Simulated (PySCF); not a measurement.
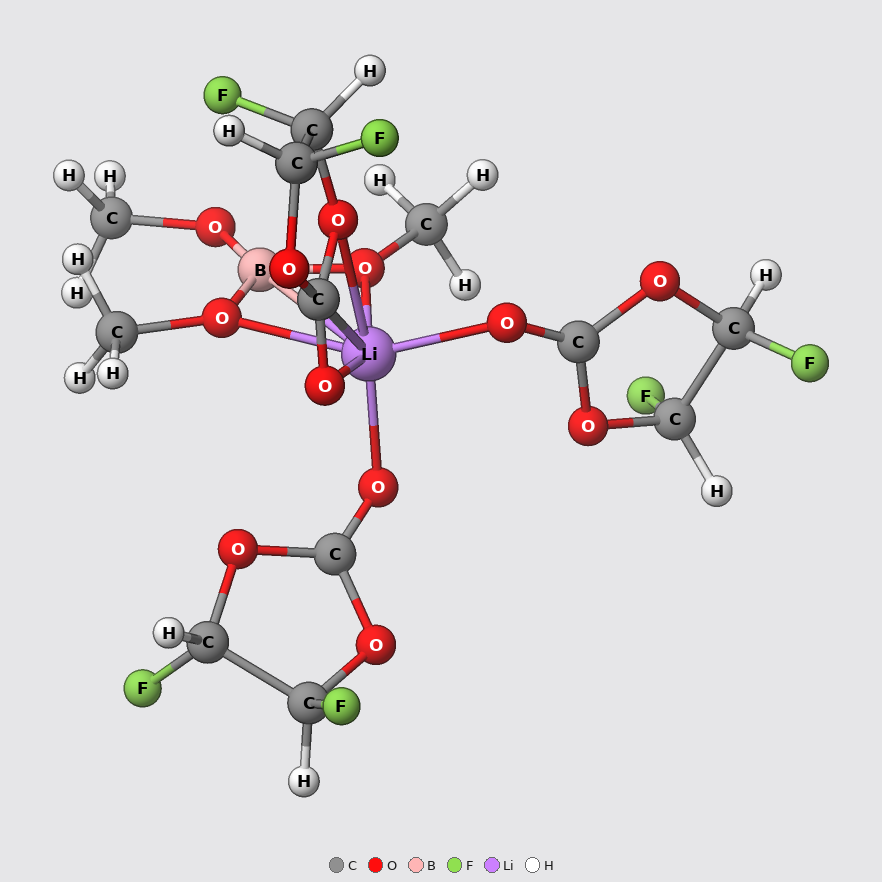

Charge +1, singlet. Computed geometry: GFN2-xTB optimisation. No frequency run is at hand to confirm it as a minimum. Properties computed with B3LYP/def2-SVP in dimethylsulfoxide (IEF-PCM) (PySCF 2.14.0). Excitations: vertical, Tamm–Dancoff approximation.

Predict the main results.

The species is C₁₂H₁₅BF₆LiO₁₂⁺.
- HOMO energy (Kohn–Sham orbital): −8.16 eV
- LUMO energy (Kohn–Sham orbital): −0.55 eV
- HOMO–LUMO gap: 7.62 eV
- lowest vertical singlet excitation: 6.88 eV
- its oscillator strength: 0.002

The geometry is semi-empirical. Around B, Li such bond lengths and angles can be off by a tenth of an ångström or more and by several degrees, and values that hang on the shape move with them.

Timing: the PySCF run behind this (47 atoms in its input) needed 2 min on 2 threads of Arm Neoverse N1, with a peak memory of 1.8 GiB. The host was shared with other jobs, which can slow a run.
